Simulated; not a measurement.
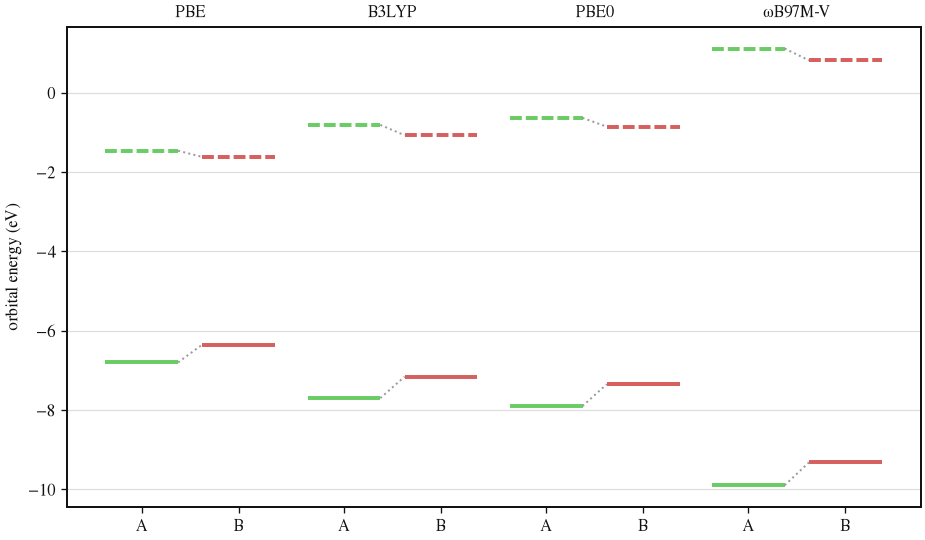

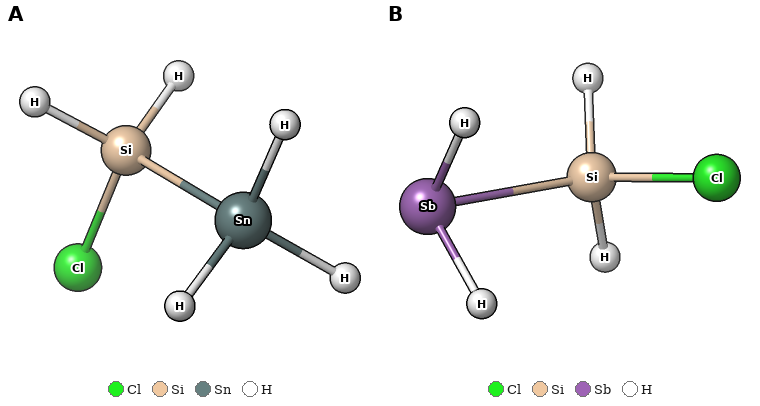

One change: A, SnSiH₅Cl (SMILES Cl[SiH2][SnH3]), becomes B, SiSbH₄Cl (SMILES Cl[SiH2][SbH2]). SnH₃ on Si is replaced by SbH₂. HOMO (solid) and LUMO (dashed) computed in def2-TZVPP at PBE0-D4/def2-TZVP geometries, both minima by their frequencies, gas phase. Empty levels above zero depend strongly on the basis.

### What does the change do to HOMO and LUMO?

PBE: the HOMO rises by 0.45 eV, the LUMO falls by 0.16 eV, and the separation goes from 5.33 to 4.73 eV. B3LYP: the HOMO rises by 0.54 eV, the LUMO falls by 0.26 eV, and the separation goes from 6.89 to 6.08 eV. PBE0: the HOMO rises by 0.55 eV, the LUMO falls by 0.22 eV, and the separation goes from 7.26 to 6.49 eV. ωB97M-V: the HOMO rises by 0.58 eV, the LUMO falls by 0.30 eV, and the separation goes from 11.01 to 10.13 eV.

### Do the functionals agree on the effect?

They agree on the direction for both levels; the HOMO shift lies between 0.45 and 0.58 eV and the LUMO shift between −0.30 and −0.16 eV, while the separations themselves differ by up to 5.7 eV between functionals.

Caveats: core potentials past krypton; spin-orbit coupling is left out, and with Sn and Sb it can shift these values.
